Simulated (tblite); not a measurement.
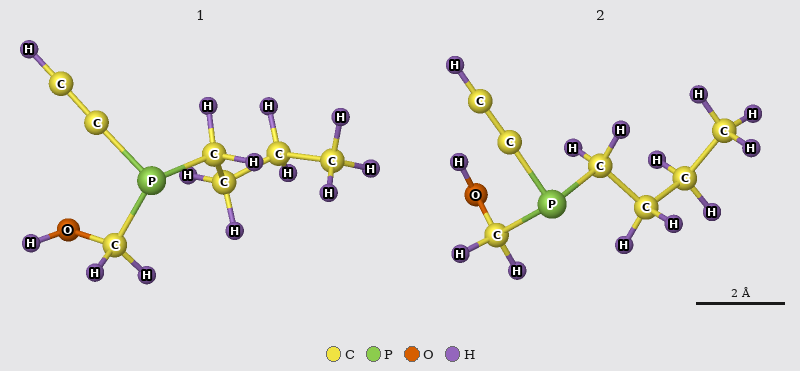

Two geometries of C7H13OP, drawn at one scale. One is the start of a relaxation, the other its converged end. The picture is a ball-and-stick view, seen at a tilt.

Theory: GFN2-xTB geometry optimisation, gas phase (tblite 0.8.0). 

Which geometry has the lower energy?

Structure 2 is the relaxed one. After 245 geometry steps the energy has fallen by 33.2 kcal/mol. The largest move after the best rigid fit is that of an H atom, 2.02 Å. By element the largest moves are H 2.02 Å, O 0.98 Å, C 0.94 Å, P 0.54 Å. Near-neighbour distances that change, for instance: C–P 1.830 → 1.772 Å, C–P 1.835 → 1.887 Å, C–P 1.816 → 1.866 Å, C–C 1.488 → 1.526 Å. Bond angles that change, for instance: C–P–C 115.2° → 98.7°, C–P–C 108.9° → 96.2°, C–P–C 106.3° → 95.1°. Groups turn about C–P by about 85°, C–O by about 60°, C–C by about 40°.
